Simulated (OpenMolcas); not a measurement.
# C2H3B (SMILES B1C=C1) at r2SCANh/3-21G (Cholesky decomposition)

Aim: the electrostatic solvation energy at fixed shape (C-PCM, carbontetrachloride) of C2H3B at r2SCANh/3-21G (Cholesky decomposition), from 2 runs. 

The results are computed with OpenMolcas 26.06.

5 further runs of the same task are left out: 5 set aside as unsound or not needed.

### 1 Starting point

C2H3B has 6 atoms, charge 0, and is taken as a singlet. SMILES: `B1C=C1`. The coordinates come from a GFN2-xTB relaxation.

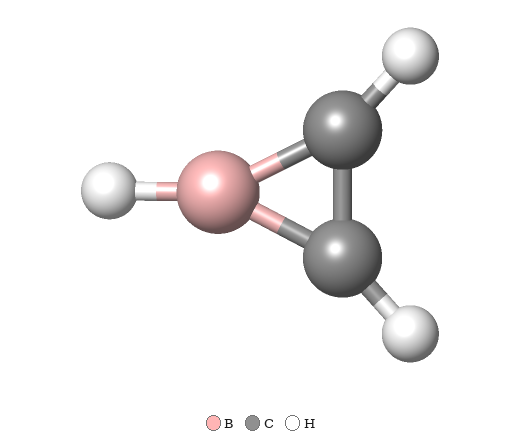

Viewed from a chosen angle; boron pink, carbon grey, hydrogen white.

### 2 Energy and one-electron properties at r2SCANh/3-21G (Cholesky decomposition)

Contents of test.input:

```
* C2H3B Kohn-Sham DFT

&GATEWAY
 Coord
 6
 bohr
 B     -1.69572684     0.10187514    -0.43968258
 C      1.02956059    -0.16026767    -1.04866572
 C      0.40396675     0.07437962     1.41971344
 H     -3.79863297     0.22822222    -0.98362135
 H      2.71018852    -0.37864442    -2.15604523
 H      1.35064395     0.13441622     3.20828253
 Basis=3-21G
 Group=NoSym

&SEWARD
 Low

&SCF
 KSDFT=HYB_MGGA_XC_R2SCANH
 PrOrbitals=1 1

&LOCALISATION
 Cholesky
```

The run is started by

```sh
$ export MOLCAS_MEM=1860
$ pymolcas test.input > test.log
```

What it wrote:

```text
--- Start Module: gateway ---
[...]
--- Stop Module: gateway /rc=_RC_ALL_IS_WELL_ ---
[...]
      Basis functions           33
[...]
--- Start Module: scf ---
[...]
       Convergence after  12 Iterations
[...]
::    Total KS-DFT energy                            -102.1472929297
[...]
      Total spin, S                                     0.0000000000
[...]
      Total electronic charge=   20.000000
      Total            charge=   -0.000000
[...]
      Dipole Moment (debye):
      Origin of the operator (angstrom)=   -0.0167    0.0010   -0.0044
                   X=  1.1884E+00               Y= -7.1777E-02               Z=  3.0795E-01           Total=  1.2298E+00
      Quadrupole Moment (debye*angstrom):
[...]
--- Stop Module: scf /rc=_RC_ALL_IS_WELL_ ---
[...]
--- Start Module: localisation ---
[...]
--- Stop Module: localisation /rc=_RC_ALL_IS_WELL_ ---
[...]
```

Wall time 3.6 s (1 thread of Intel Xeon Platinum 8375C at 2.90GHz (Ice Lake), shared host); peak memory 0.22 GiB.

Atomic charges (e):

| atom | Mulliken |
| --- | --- |
| B1 | +0.559 |
| C2 | -0.508 |
| C3 | -0.508 |
| H4 | +0.024 |
| H5 | +0.217 |
| H6 | +0.217 |

### 3 Energy and one-electron properties at r2SCANh/3-21G (Cholesky decomposition, C-PCM carbontetrachloride)

Contents of test.input:

```
&GATEWAY
Coord
6
bohr
B     -1.69572684     0.10187514    -0.43968258
C      1.02956059    -0.16026767    -1.04866572
C      0.40396675     0.07437962     1.41971344
H     -3.79863297     0.22822222    -0.98362135
H      2.71018852    -0.37864442    -2.15604523
H      1.35064395     0.13441622     3.20828253
Basis=3-21G
Group=NoSym
RF-Input
PCM-Model
Solvent=carbontetrachloride
Conductor
End of RF-Input
&SEWARD
Low
&SCF
KSDFT=HYB_MGGA_XC_R2SCANH
PrOrbitals=1 1
&LOCALISATION
Cholesky
```

The run is started by

```sh
$ export MOLCAS_MEM=1860
$ pymolcas test.input > test.log
```

What it wrote:

```text
--- Start Module: gateway ---
[...]
--- Stop Module: gateway /rc=_RC_ALL_IS_WELL_ ---
[...]
      Basis functions           33
[...]
--- Start Module: scf ---
[...]
       Convergence after  11 Iterations
[...]
::    Total KS-DFT energy                            -102.1499395450
[...]
      Total spin, S                                     0.0000000000
[...]
      Total electronic charge=   20.000000
      Total            charge=   -0.000000
[...]
      Dipole Moment (debye):
      Origin of the operator (angstrom)=   -0.0167    0.0010   -0.0044
                   X=  1.2504E+00               Y= -7.4923E-02               Z=  3.2354E-01           Total=  1.2937E+00
      Quadrupole Moment (debye*angstrom):
[...]
--- Stop Module: scf /rc=_RC_ALL_IS_WELL_ ---
[...]
--- Start Module: localisation ---
[...]
--- Stop Module: localisation /rc=_RC_ALL_IS_WELL_ ---
[...]
```

Run time: 4.2 s. Hardware: 1 thread of Intel Xeon Platinum 8375C at 2.90GHz (Ice Lake), shared host; peak memory 0.22 GiB.

Atomic charges (e):

| atom | Mulliken |
| --- | --- |
| B1 | +0.509 |
| C2 | -0.519 |
| C3 | -0.519 |
| H4 | +0.061 |
| H5 | +0.234 |
| H6 | +0.234 |

### 4 Summary of results

At r2SCANh/3-21G (Cholesky decomposition):

| quantity | value |
| --- | --- |
| gas phase: total energy | -102.14729 Eh |
| gas phase: dipole moment | 1.23 D |
| gas phase: HOMO energy | -7.48 eV |
| gas phase: LUMO energy | -0.43 eV |
| gas phase: HOMO–LUMO gap | 7.05 eV |
| C-PCM, carbontetrachloride: total energy | -102.14994 Eh |
| C-PCM, carbontetrachloride: dipole moment | 1.29 D |
| C-PCM, carbontetrachloride: HOMO energy | -7.43 eV |
| C-PCM, carbontetrachloride: LUMO energy | -0.38 eV |
| C-PCM, carbontetrachloride: HOMO–LUMO gap | 7.05 eV |
| energy change from gas to solvent at fixed shape | -0.072 eV |

In words: The solvent model (C-PCM, carbontetrachloride) lowers the energy by 0.07 eV (−6.9 kJ/mol) at the same shape. It holds the electrostatic part alone, without cavity or dispersion terms. Mulliken charges (gas phase) run from -0.51 on C2 to +0.56 on B1; they depend strongly on the basis.
